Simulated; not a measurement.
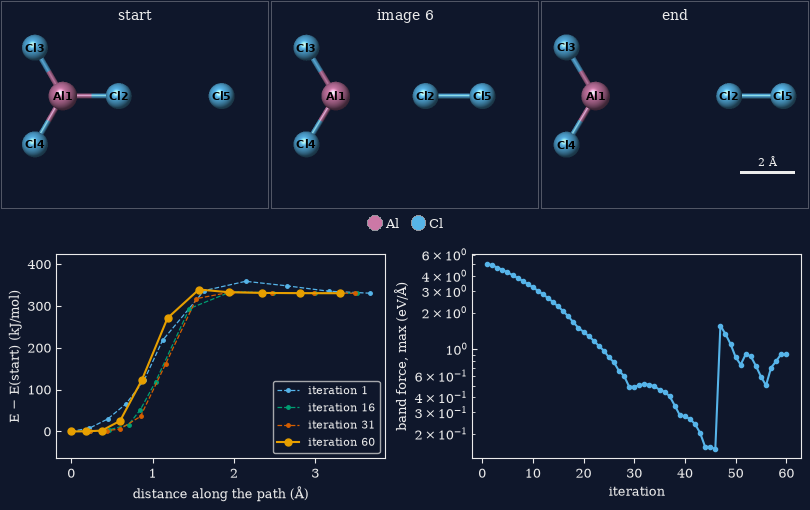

NEB run on AlCl4 (multiplicity 2), made up of AlCl₃ and Cl. Images are numbered from 0 (start) to 10 (end). The plot follows the band through its iterations. The picture is a ball-and-stick view, seen at a tilt.

Level of theory: UHF/def2-SVP. Settings: 9 movable images; climbing image; force threshold 0.05 eV/Å; iteration limit 60; optimiser FIRE; largest step 0.02 Å; starting path through a guess of the saddle point.

Judge this run.

The result isn't final. The band hadn't converged when the run stopped after 60 iterations. The largest component of the band force went from 5.1 to 0.91 eV/Å. The barrier read from it is provisional: over the last two iterations the highest image moved from 343.0 kJ/mol to 339.7 kJ/mol. The step length is far from the usual. The first iteration put the highest image at 359.3 kJ/mol. The energy climbs by 339.7 kJ/mol to image 6 and then falls by 8.9 kJ/mol, so the end point sits at +330.7 kJ/mol.

Limits of the set-up: the start holds two separate molecules, 3.8 Å apart at their closest, whose relative position is a soft coordinate and is computed without a dispersion correction; Hartree-Fock leaves out electron correlation.

The run took 10 min on 2 threads of Arm Neoverse V2, with other jobs on the host, peak memory 0.32 GiB.
